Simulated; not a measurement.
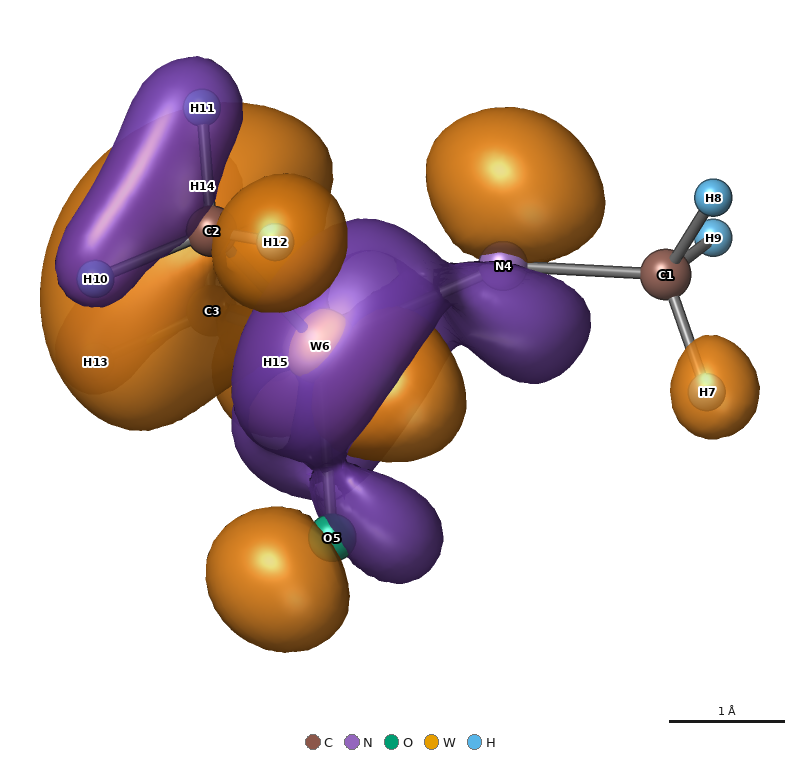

Figure. C3H9NOW. The LUMO at ±0.08 Å⁻³ᐟ² (orange and purple are the two phases), seen from one side.

Geometry: PBE0-D4/def2-SVP; core potentials replace the inner electrons of W.

Computed with isolated molecule in a Gaussian basis; Kohn-Sham density functional theory, functional PBE0.

```xyz
15

C    -0.9348   -1.8133    1.6107
C     1.7224   -0.2175   -1.4245
C    -0.9927    1.9256   -0.5882
N    -0.5055   -0.8858    0.6268
O     1.3276    1.1412    1.3832
W     0.4195    0.4967    0.0871
H    -0.4729   -1.6158    2.5948
H    -0.6764   -2.8435    1.3110
H    -2.0309   -1.7708    1.7313
H     2.3563    0.6098   -1.7909
H     1.1265   -0.6141   -2.2656
H     2.3859   -1.0247   -1.0758
H    -0.4679    2.8390   -0.9211
H    -1.5610    1.5072   -1.4378
H    -1.7183    2.2151    0.1884
```

> What is the character of this orbital?

Its weight (Hirshfeld) is mainly on W6 (about 60 %), N4 (about 10 %), O5 (about 10 %), C2 (about 5 %) and C3 (about 5 %). Its energy is −1.76 eV.

Cost: the run behind this (15 atoms in its input) took 5.7 s (wall time) on 2 threads of Intel Xeon 6975P-C (Granite Rapids). Launch command: `dft run input.yaml --threads 2 --pin off --max-ram 6090MiB --events-out events.jsonl --progress --plain --runs-dir runs`. The host was shared, so the time is rough. The program was a development build.
